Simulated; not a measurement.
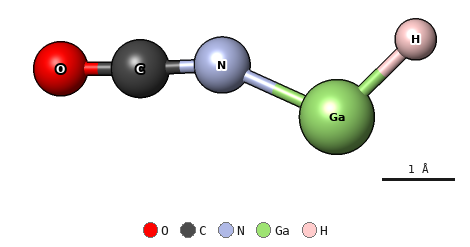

*The input geometry (ball-and-stick view, seen at a tilt). Sticks mark near contacts.*

**Single-point calculation, with input and output: CHGaNO**

CHGaNO, multiplicity 2, computed with CCSD(T)/def2-SVP, UHF.

The geometry was optimised with r2SCAN/def2-SVP.

Input file:
```yaml
crystal:
  periodic: [false, false, false]
  atoms:
    - {symbol: O, position_ang: [-0.849577, -2.629326, -0.732732]}
    - {symbol: C, position_ang: [-0.688075, -1.496052, -0.468738]}
    - {symbol: N, position_ang: [-0.569697, -0.320065, -0.206504]}
    - {symbol: Ga, position_ang: [0.371350, 1.183552, 0.316708]}
    - {symbol: H, position_ang: [-0.519201, 2.503391, 0.367467]}
basis:
  gaussian:
    orbitals: def2-SVP
magnetization:
  spin_polarized: true
  initial_magnetization: 1
correlation:
  method: ccsd_t
  frozen_orbitals: {C: 1, Ga: 9, H: 0, "N": 1, O: 1}
scf:
  omitted_lower_state_checks: [cluster_reference, increment]
```

Hardware: 1 thread of Arm Neoverse V2, 24 GiB of memory available, shared host.

Launch command:
```bash
dft run run.yaml --threads 1 --pin off --max-ram 3480MiB --events-out events.jsonl --progress --plain --runs-dir runs
```

Output:
```
Functional definition: HF
  name "HF"
  exchange = exact_x
  correlation = 0
these checks for a lower state are left out or cut short: cluster_reference, increment
787 factors; integrals over basis functions are off by at most 1.2e-3 eV
mean field evaluation 1: about -56886.1699 eV, gradient 2.5e1 eV
mean field evaluation 2: about -56886.2358 eV, gradient 2.5e1 eV
mean field evaluation 4: about -56889.1727 eV, gradient 2.4e0 eV
mean field evaluation 8: about -56889.2577 eV, gradient 2.4e-1 eV
mean field -56889.25919724 eV, -2090.6417145739 hartree, gradient 4.0e-6 eV, S^2 0.759351; 0 other end points of the search recorded, 0 dependent functions left out
12 core orbitals not correlated: weight in the atoms' cores, before any rotation towards them, 1.000 or more for the frozen orbitals, at most 0.000 for the correlated occupied ones
reference -56889.25919724 eV, -2090.6417145739 hartree; 15, 14 occupied and 52, 53 virtual orbitals, 787 factors
second order -17.66627786 eV of doubles, -0.00000000 eV of singles
cycle   1  -16.73815603 eV  change    9.3e-1 eV  update   1.4e-1
cycle   2  -17.40703138 eV  change   -6.7e-1 eV  update   4.6e-2
cycle   3  -17.55571354 eV  change   -1.5e-1 eV  update   2.2e-2
cycle   4  -17.54904442 eV  change    6.7e-3 eV  update   6.2e-3
cycle   5  -17.54718082 eV  change    1.9e-3 eV  update   3.4e-3
cycle   6  -17.54826868 eV  change   -1.1e-3 eV  update   1.3e-3
cycle   7  -17.54828009 eV  change   -1.1e-5 eV  update   6.9e-4
cycle   8  -17.54832978 eV  change   -5.0e-5 eV  update   2.3e-4
cycle   9  -17.54843529 eV  change   -1.1e-4 eV  update   1.0e-4
cycle  10  -17.54840870 eV  change    2.7e-5 eV  update   4.1e-5
cycle  11  -17.54838719 eV  change    2.2e-5 eV  update   1.8e-5
perturbative correction -0.71694502 eV, -0.0263472435 hartree
Total energy: -56907.52452946 eV, -2091.3129531519 hartree
Checks for a lower state left out: cluster_reference, increment
```

Results in brief:

| quantity | value |
| --- | --- |
| outcome | converged |
| total energy | −2091.312953 hartree |
| SCF energy | −2090.641715 hartree |
| MP2 energy | −2091.290938 hartree |
| CCSD energy | −2091.286606 hartree |
| correlation energy | −0.671239 hartree |
| (T) correction | −0.026347 hartree |
| basis functions | 79 |
| T1 diagnostic | 0.018 |
| ⟨S²⟩ | 0.759 |
| SCF solution under orbital rotations | stable |
| wall time | 17 s |
| peak memory | 0.43 GiB |
